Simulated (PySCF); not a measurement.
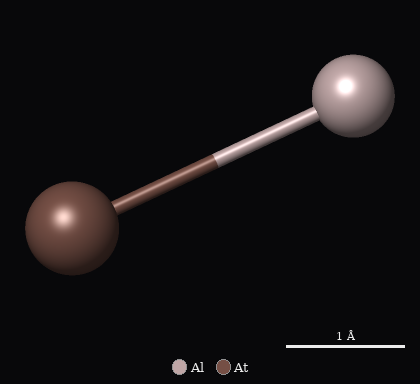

A diatomic species, drawn at its CCSD(T)/def2-SVPD bond length. The species is neutral and a spin singlet. Program: PySCF 2.14.0; Al def2-SVPD, At def2-SVPD with ECP60; scalar-relativistic core potentials.

Give the equilibrium distance, the harmonic wavenumber and the dissociation energy to ground-configuration atoms with CCSD(T)/cc-pVDZ(-PP); CCSD(T)/def2-SVPD; LDA/def2-SVPD; PBE/cc-pVDZ(-PP); PBE0/cc-pVDZ(-PP); SCS-MP2/def2-SVPD; TPSS/def2-SVPD; TPSSh/def2-SVPD; r2SCAN/def2-SVPD.

The species is AlAt.

| level | r_e (Å) | ω_e (cm⁻¹) | D_e (eV) |
| --- | --- | --- | --- |
| CCSD(T)/cc-pVDZ(-PP) | 2.660 | 294 | 3.36 |
| CCSD(T)/def2-SVPD | 2.663 | 285 | 3.42 |
| LDA/def2-SVPD | 2.637 | 290 | 4.28 |
| PBE/cc-pVDZ(-PP) | 2.671 | 283 | 3.74 |
| PBE0/cc-pVDZ(-PP) | 2.652 | 291 | 3.63 |
| SCS-MP2/def2-SVPD | 2.667 | 283 | 3.41 |
| TPSS/def2-SVPD | 2.667 | 281 | 3.66 |
| TPSSh/def2-SVPD | 2.660 | 284 | 3.63 |
| r2SCAN/def2-SVPD | 2.655 | 286 | 3.67 |
